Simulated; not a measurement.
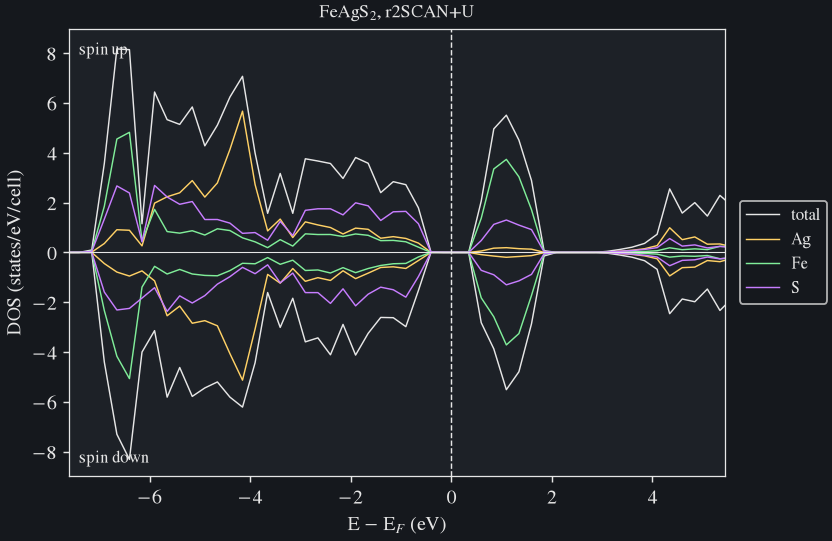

Density of states. Energies are counted from the Fermi level. The partial curves are projected on Löwdin-orthogonalised atomic shells. Spin-down states are drawn negative.

System: FeAgS2, space group P1 (No. 1), 8 atoms in the cell.

Method: DFT with r2SCAN, PAW plane waves, U = 2.64 eV, J = 0.92 eV on Fe d, spin-polarised, 4×4×4 k mesh, Fermi-Dirac smearing of 0.023 eV.

> Is there a gap at the Fermi level, and how wide?

There is a gap; over the k points computed it is 0.90 eV.

> Which states form the band edges?

By projected weight, the top eV of the valence band is S (60 %), Ag (25 %) and Fe (15 %); the bottom eV of the conduction band is Fe (70 %) and S (25 %).

Gaps of Fe, Co and Ni magnets come out somewhat low on these PAW datasets. The cell is at 10 GPa in this functional.

Cost: the run behind this (8 atoms in its input) needed 3.4 min of wall time on one thread of Arm Neoverse V1, with a peak memory of 1.2 GiB. The host was shared with other jobs. The program was a development build.
